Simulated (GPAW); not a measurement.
# Collinear magnetic orders of Fe3 Au7 Fe3 001 with GPAW

Does Fe3 Au7 Fe3 001 prefer parallel or opposed moments, or none?

Program: GPAW 26.7.0. Level of theory: PBE; plane waves with GPAW's PAW setups, scalar-relativistic. Results are calculated unless marked as measured.

### 1. The structure

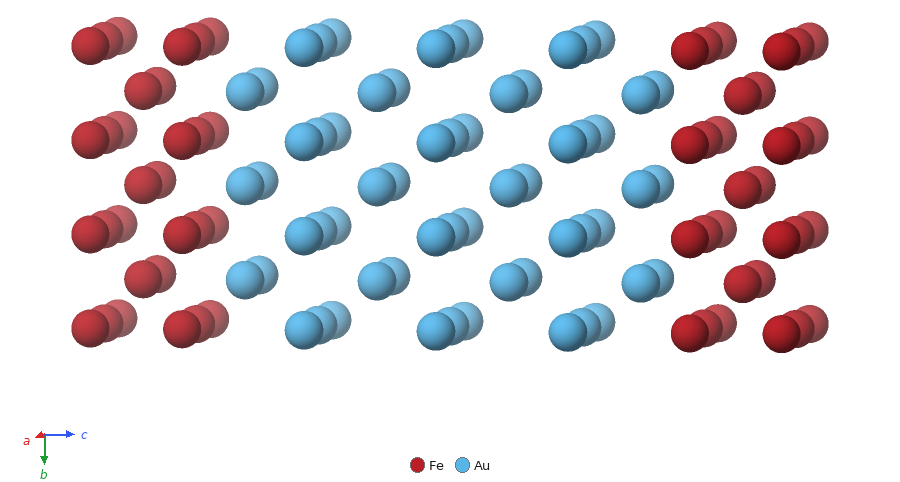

Start, viewed from the side, with the c axis across the page; iron red, gold blue. 2×3×1 cells are drawn. Some periodic images of atoms are drawn too.

The cell holds 13 atoms: 6 Fe and 7 Au. Cell: a = 2.884 Å, b = 2.884 Å, c = 33.373 Å, α = 90.0°, β = 90.0°, γ = 90.0°. ideal sites on the substrate's mesh, layer spacings from atomic volumes, unrelaxed, 12 A of vacuum. Vacuum lies along c.

### 2. Run 1 (ferro ++++++)

The parallel start comes first: it fits the smallest cell, keeps the most symmetry and shows whether parallel moments form.

File order1.py:

```python
import json
import numpy as np
from ase import Atoms
from ase.parallel import paropen, parprint
from gpaw import GPAW

atoms = Atoms(['Fe', 'Fe', 'Fe', 'Au', 'Au', 'Au', 'Au', 'Au', 'Au', 'Au', 'Fe', 'Fe', 'Fe'],
    cell=[[2.883581, 0.0, 0.0],
         [0.0, 2.883581, 0.0],
         [0.0, 0.0, 33.373314]],
    scaled_positions=[[0.0, 0.0, 0.179784],
         [0.5, 0.5, 0.222307],
         [0.0, 0.0, 0.264829],
         [0.5, 0.5, 0.316649],
         [0.0, 0.0, 0.377766],
         [0.5, 0.5, 0.438883],
         [0.0, 0.0, 0.5],
         [0.5, 0.5, 0.561117],
         [0.0, 0.0, 0.622234],
         [0.5, 0.5, 0.683351],
         [0.0, 0.0, 0.735171],
         [0.5, 0.5, 0.777693],
         [0.0, 0.0, 0.820216]],
    pbc=True,
    magmoms=[2.6, 2.6, 2.6, 0.0, 0.0, 0.0, 0.0, 0.0, 0.0, 0.0, 2.6, 2.6, 2.6])
atoms.calc = GPAW(mode={'name': 'pw', 'ecut': 450},
    xc='PBE',
    kpts={'size': (20, 20, 1), 'gamma': True},
    occupations={'name': 'fermi-dirac', 'width': 0.05},
    convergence={'density': 1e-05, 'energy': 1e-05},
    maxiter=200,
    mixer={'name': 'pulay', 'beta': 0.03, 'nmaxold': 8, 'weight': 100},
    symmetry={'tolerance': 1e-4},
    txt='order1.txt')
e = atoms.get_potential_energy(force_consistent=True)
res = {'free_energy': e, 'energy_sigma0': atoms.get_potential_energy(), 'fermi_energy': atoms.calc.get_fermi_level()}
res['moments'] = atoms.get_magnetic_moments().tolist()
res['total'] = atoms.get_magnetic_moment()
parprint('site moments (muB):', np.round(res['moments'], 3))
parprint(f"total moment: {res['total']:.3f} muB")
parprint(f'free energy: {e:.6f} eV')
atoms.calc.write('order1.gpw')
with paropen('results.json', 'w') as f:
    json.dump(res, f)
```

Command:

```console
$ OMP_NUM_THREADS=1 mpirun -n 8 gpaw python order1.py > order1.log
```

Numbers of over 12 decimals in the logs are rounded to 6 here.

The log of the run:

```text
site moments (muB): [ 2.945e+00  2.415e+00  2.734e+00  6.400e-02 -4.000e-03 -1.000e-03
 -1.000e-03 -1.000e-03 -4.000e-03  6.400e-02  2.734e+00  2.415e+00
  2.945e+00]
total moment: 16.626 muB
free energy: -72.640893 eV

--- order1.txt ---
Input parameters:
  mode=PW(ecut=450),
  convergence={'density': 1e-05, 'energy': 1e-05},
  kpts=MonkhorstPack(size=(20, 20, 1), gamma=True),
  maxiter=200,
  mixer=Pulay(name='pulay', nmaxold=8, beta=0.03, weight=100, sigma=0.015, g_ss=None),
  occupations=Occupations(name='fermi-dirac', width=0.05),
  symmetry=Symmetry(tolerance=0.0001),
  xc=XC(name='PBE')

Diagonalizing LCAO Hamiltonian
Converting LCAO to pw mode
   .------.
  /|      |
 * |      |
 | |      |
 | |      |
 | |      |
 | |      |
 | |      |
 | |      |
 Fe|      |
 | | Fe   |
 | |      |
 | |      |
 Fe|      |
 | | Au   |
 | |      |
 | |      |
 Au|      |
 | |      |
 | | Au   |
 | |      |
 | |      |
 | |      |
 Au|      |
 | | Au   |
 | |      |
 | |      |
 | |      |
 Au|      |
 | | Au   |
 | |      |
 | |      |
 Fe|      |
 | | Fe   |
 | |      |
 | |      |
 Fe|      |
 | |      |
 | |      |
 | |      |
 | |      |
 | .------.
 |/      /
 *------*

Atoms  # Å, Bohr magnetons
|    | symbol |        x |        y |         z |    initial magnetic moments |
|----|--------|----------|----------|-----------|-----------------------------|
|  0 |     Fe | 0.000000 | 0.000000 |  5.999988 | ( 0.0000,  0.0000,  2.6000) |
|  1 |     Fe | 1.441790 | 1.441790 |  7.419121 | ( 0.0000,  0.0000,  2.6000) |
|  2 |     Fe | 0.000000 | 0.000000 |  8.838221 | ( 0.0000,  0.0000,  2.6000) |
|  3 |     Au | 1.441790 | 1.441790 | 10.567627 | ( 0.0000,  0.0000,  0.0000) |
|  4 |     Au | 0.000000 | 0.000000 | 12.607303 | ( 0.0000,  0.0000,  0.0000) |
|  5 |     Au | 1.441790 | 1.441790 | 14.646980 | ( 0.0000,  0.0000,  0.0000) |
|  6 |     Au | 0.000000 | 0.000000 | 16.686657 | ( 0.0000,  0.0000,  0.0000) |
|  7 |     Au | 1.441790 | 1.441790 | 18.726334 | ( 0.0000,  0.0000,  0.0000) |
|  8 |     Au | 0.000000 | 0.000000 | 20.766011 | ( 0.0000,  0.0000,  0.0000) |
|  9 |     Au | 1.441790 | 1.441790 | 22.805687 | ( 0.0000,  0.0000,  0.0000) |
| 10 |     Fe | 0.000000 | 0.000000 | 24.535093 | ( 0.0000,  0.0000,  2.6000) |
| 11 |     Fe | 1.441790 | 1.441790 | 25.954193 | ( 0.0000,  0.0000,  2.6000) |
| 12 |     Fe | 0.000000 | 0.000000 | 27.373326 | ( 0.0000,  0.0000,  2.6000) |

Unit cell  # Å
| periodic |        x |        y |         z |   lengths |    angles |
|----------|----------|----------|-----------|-----------|-----------|
|      yes | 2.883581 | 0.000000 |  0.000000 |  2.883581 | 90.000000 |
|      yes | 0.000000 | 2.883581 |  0.000000 |  2.883581 | 90.000000 |
|      yes | 0.000000 | 0.000000 | 33.373314 | 33.373314 | 90.000000 |

Number of symmetries: 16

BZ-sampling:
  Number of BZ points: 400
  Number of IBZ points: 66

  Monkhorst-Pack size: [20, 20, 1]
  Monkhorst-Pack shift: [0.025, 0.025, 0.0]

K-points  # in reciprocal-cell coordinates
|     |                                coordinates |     weight |
|-----|--------------------------------------------|------------|
|   0 | ( -0.00000000,  -0.00000000,   0.00000000) | 0.00250000 |
|   1 | (  0.05000000,  -0.00000000,   0.00000000) | 0.01000000 |
|   2 | (  0.05000000,   0.05000000,   0.00000000) | 0.01000000 |
|   3 | (  0.10000000,  -0.00000000,   0.00000000) | 0.01000000 |
|   4 | (  0.10000000,   0.05000000,   0.00000000) | 0.02000000 |
|   5 | (  0.10000000,   0.10000000,   0.00000000) | 0.01000000 |
|   6 | (  0.15000000,  -0.00000000,   0.00000000) | 0.01000000 |
|   7 | (  0.15000000,   0.05000000,   0.00000000) | 0.02000000 |
|   8 | (  0.15000000,   0.10000000,   0.00000000) | 0.02000000 |
|   9 | (  0.15000000,   0.15000000,   0.00000000) | 0.01000000 |
| ... |                                            |            |
|  65 | (  0.50000000,   0.50000000,   0.00000000) | 0.00250000 |

Plane wave coefficients: 6073
Cutoff: 450.000000 eV

Spin-components: 2 (collinear spins)
Bands:           89
Projectors:      78
Spin-degeneracy: 1
Datatype:        complex128

Parallelization:
  kpt:    8
  domain: 1
  band:   1

Density:
  Valence electrons: 125.0
  Components: 2
  Grid points: [ 15  15 168]
  Charge: 0.0  # |e|

Potential:
  Grid points: [ 15  15 168]

species:
  Fe:
    name:    Iron
    Z:       26.0
    valence: 8
    core:    18
    charge:  0.0  # [|e|]
    compensation charges:
      type: gauss
      rc: 0.33  # [Å]
      lmax: 2
    cutoffs:
      filter: 2.06  # [Å]
      core: 2.67  # [Å]
    projectors
    | kind |    occ | energy [eV] | rcut [Å] |
    |------|--------|-------------|----------|
    |   4s |  2.000 |      -5.291 |    1.164 |
    |   4p |  0.000 |      -1.326 |    1.058 |
    |   3d |  6.000 |      -7.505 |    1.058 |
    |    s |        |      21.920 |    1.164 |
    |    p |        |      25.885 |    1.058 |
    |    d |        |      19.706 |    1.058 |

    Using partial waves for Fe as LCAO basis

  Au:
    name:    Gold
    Z:       79.0
    valence: 11
    core:    68
    charge:  0.0  # [|e|]
    compensation charges:
      type: gauss
      rc: 0.42  # [Å]
      lmax: 2
    cutoffs:
      filter: 2.33  # [Å]
      core: 2.81  # [Å]
    projectors
    | kind |    occ | energy [eV] | rcut [Å] |
    |------|--------|-------------|----------|
    |   6s |  1.000 |      -5.728 |    1.323 |
    |   6p |  0.000 |      -0.775 |    1.323 |
    |   5d | 10.000 |      -6.891 |    1.323 |
    |    s |        |      21.484 |    1.323 |
    |    p |        |      26.436 |    1.323 |
    |    d |        |      20.321 |    1.323 |

    Using partial waves for Au as LCAO basis

Reference energy: -3823904.625365  # eV

eigensolver:
  PPCG
  Converge bands: occupied
  niter=2

density mixing:
  Pulay-Mixer
  Linear mixing parameters: 0.03
  Old densities: 8
  Fourier metric: weight=100, sigma=0.015

occupation numbers:
  Fermi-Dirac:
    width: 0.0500  # eV

poisson solver:
  ecut: 3600.000000  # eV

xc functional:
  name: PBE with 2 nearest neighbor stencil

convergence criteria:
- Maximum integral of absolute [dens]ity change: 1e-05 electrons / valence electron
- Maximum [total energy] change in last 3 cyles: 1e-05 eV / valence electron
- Maximum integral of absolute [eigenst]ate change: 4e-08 eV^2 / valence electron
maximum number of iterations: 200

SCF iterations
|iter     |      energy | eigst |  dens |  magmom |
|---------|-------------|-------|-------|---------|
|iter:   1|       0s | -167.589902 | +0.23 |       | +15.6139|
|iter:   2|      15s | -684.141750 | +1.89 | -0.31 | +15.1768|
|iter:   3|      30s | -140.217140 | +0.88 | -0.27 | +15.0415|
|iter:   4|      44s |  -79.441194 | +0.57 | -0.58 | +15.1212|
|iter:   5|      59s |  -98.530741 | -0.80 | -0.88 | +15.0570|
|iter:   6|      73s |  -97.764777 | -1.67 | -0.78 | +15.0045|
|iter:   7|      87s |  -81.571713 | -1.67 | -0.72 | +14.9157|
|iter:   8|     101s |  -73.397764 | -1.27 | -0.92 | +14.9097|
|iter:   9|     115s |  -88.370021 | -1.37 | -1.14 | +14.8674|
|iter:  10|     129s |  -74.818000 | -1.78 | -0.66 | +14.9817|
[... 46 iterations left out ...]
|iter:  57|     779s |  -72.602268c| -7.47c| -4.30 | +16.6252|
|iter:  58|     786s |  -72.602269c| -7.69c| -4.38 | +16.6257|
|iter:  59|     793s |  -72.602269c| -7.99c| -4.44 | +16.6258|
|iter:  60|     800s |  -72.602270c| -7.80c| -4.47 | +16.6260|
|iter:  61|     807s |  -72.602270c| -8.37c| -4.54 | +16.6260|
|iter:  62|     814s |  -72.602270c| -7.79c| -4.57 | +16.6263|
|iter:  63|     821s |  -72.602269c| -8.23c| -4.74 | +16.6263|
|iter:  64|     828s |  -72.602269c| -8.59c| -4.90 | +16.6263|
|iter:  65|     835s |  -72.602269c| -8.89c| -4.97 | +16.6264|
|iter:  66|     842s |  -72.602269c| -8.82c| -5.04c| +16.6265|

Converged in 66 steps
Energy contributions relative to reference atoms: (reference = -3823904.625365)

Energy contributions:
  Kinetic:          23.944624
  Coulomb:         -22.198465
  Zero:              1.820206
  External:          0.000000
  Xc:              -76.130009
  Entropy:          -0.077248
  Spinorbit:         0.000000
  ----------------------------
  Free energy:     -72.640893
  Extrapolated:    -72.602269

dipole moment: (-57.621396, -57.621396, -0.001631)  # |e|*Ang

Total magnetic moment: (0.000000, 0.000000, 16.626477)

Local magnetic moments
|        x |        y |         z |
|----------|----------|-----------|
| 0.000000 | 0.000000 |  2.945018 |  # Fe   0
| 0.000000 | 0.000000 |  2.415164 |  # Fe   1
| 0.000000 | 0.000000 |  2.733676 |  # Fe   2
| 0.000000 | 0.000000 |  0.064256 |  # Au   3
| 0.000000 | 0.000000 | -0.004480 |  # Au   4
| 0.000000 | 0.000000 | -0.000681 |  # Au   5
| 0.000000 | 0.000000 | -0.001269 |  # Au   6
| 0.000000 | 0.000000 | -0.000681 |  # Au   7
| 0.000000 | 0.000000 | -0.004480 |  # Au   8
| 0.000000 | 0.000000 |  0.064256 |  # Au   9
| 0.000000 | 0.000000 |  2.733676 |  # Fe  10
| 0.000000 | 0.000000 |  2.415164 |  # Fe  11
| 0.000000 | 0.000000 |  2.945018 |  # Fe  12

Fermi level: 5.772
Eigenvalues  # (at kpt = [-0.000, -0.000, 0.000])
| band index |      eig [eV] | occ [0-1] |      eig [eV] | occ [0-1] |
|------------|---------------|-----------|---------------|-----------|
|          0 |        -4.080 |     1.000 |        -4.069 |     1.000 |
|        ... |               |           |               |           |
|         57 |         3.683 |     1.000 |         6.017 |     0.007 |
|         58 |         3.683 |     1.000 |         6.038 |     0.005 |
|         59 |         3.715 |     1.000 |         6.119 |     0.001 |
|         60 |         3.908 |     1.000 |         6.119 |     0.001 |
|         61 |         3.908 |     1.000 |         6.119 |     0.001 |
|         62 |         3.921 |     1.000 |         6.119 |     0.001 |
|         63 |         3.921 |     1.000 |         6.493 |     0.000 |
|         64 |         3.936 |     1.000 |         6.757 |     0.000 |
|         65 |         4.038 |     1.000 |         6.757 |     0.000 |
|         66 |         4.038 |     1.000 |         6.808 |     0.000 |
|         67 |         4.465 |     1.000 |         6.808 |     0.000 |
|         68 |         4.868 |     1.000 |         6.937 |     0.000 |
|         69 |         4.868 |     1.000 |         7.386 |     0.000 |
|         70 |         4.870 |     1.000 |         7.386 |     0.000 |
|         71 |         4.870 |     1.000 |         7.387 |     0.000 |
|         72 |         5.144 |     1.000 |         7.387 |     0.000 |
|        ... |               |           |               |           |
|         88 |        16.154 |     0.000 |        16.320 |     0.000 |

No gap
No difference between direct/indirect transitions
```

It took 14 min on 8 MPI ranks of Arm Neoverse V2, shared host; peak memory 3.3 GiB.

Spin moment in the augmentation sphere by atom:

```csv
atom,spin moment in the augmentation sphere (μB)
Fe1,2.95
Fe2,2.42
Fe3,2.73
Au4,0.06
Au5,0.00
Au6,0.00
Au7,0.00
Au8,0.00
Au9,0.00
Au10,0.06
Fe11,2.73
Fe12,2.42
Fe13,2.95
```

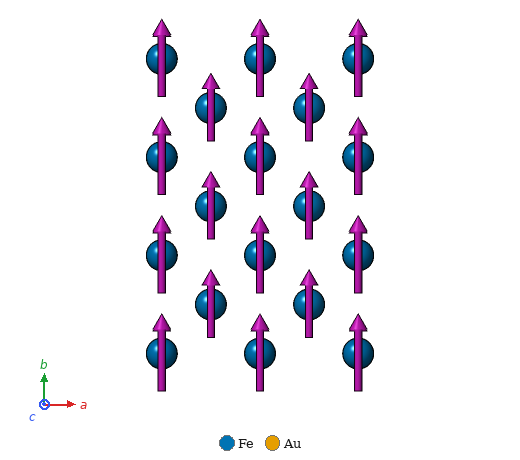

Spin moment in the augmentation sphere as arrows, the longest 2.95 μB. Up and down stand for the sign. Arrows give size and sign along the axis of quantisation, drawn up and down the page. 2×3×1 cells are drawn. Some periodic images of atoms are drawn too.

Numbers from this step:

```yaml
magnetization: 16.63 μB
final_state: ferromagnetic
```

After 66 cycles the largest moment stands at 2.95 μB.

(Part 1 of 2 ends here.)

[Logs and program files are shortened in this print: banners, set-up blocks, solver, clock and traceback lines can be left out without a mark of their own.]

[Logs are printed without paths, hosts, clocks, repeated set-up lines and the standing remarks that a program may print on its own settings, such as how far it seeks lower states.]

[Hosts, paths, dates, database ids (printed as entryN), source tags and the programs' standing remarks are cut or masked in the printed files.]

[Where a cell is said to come from a database of computed structures, the database is the Materials Project.]
